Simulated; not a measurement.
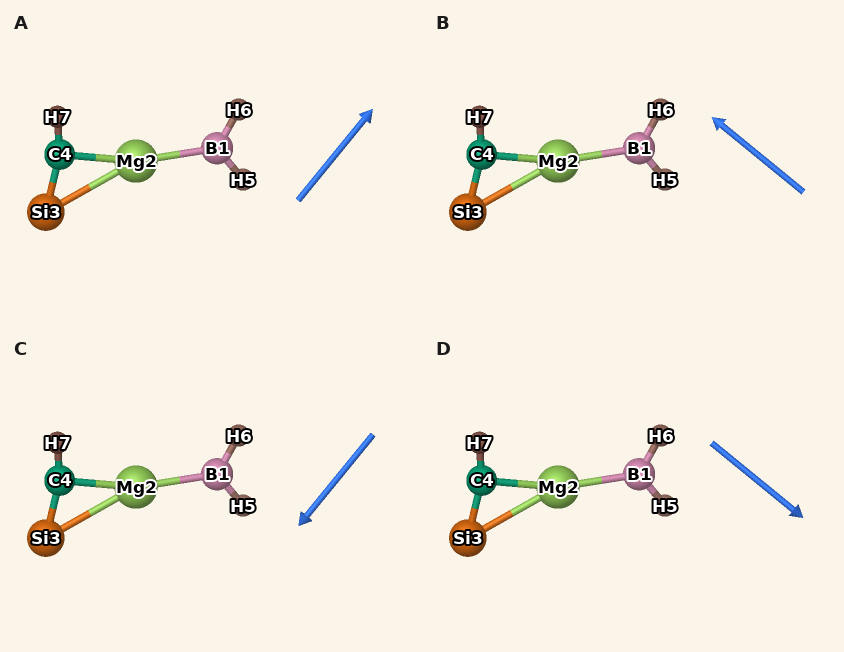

The same molecule four times, each with an arrow. Computed geometry: PBE-D4/def2-SVP optimisation. No frequency run is at hand to confirm it as a minimum. Properties computed with RKS PBE-D4/def2-SVP.

### Which arrow points along the dipole moment, from the negative to the positive end?

A. The dipole moment is 0.86 D; it points from the side of Si3 to the side of H6 (the outermost atoms at the two ends).

Timing: a run of the calculation behind this (7 atoms in its input) took 16 s of wall time on 2 threads of Arm Neoverse V2. The host was shared with other jobs. The program was a development build.
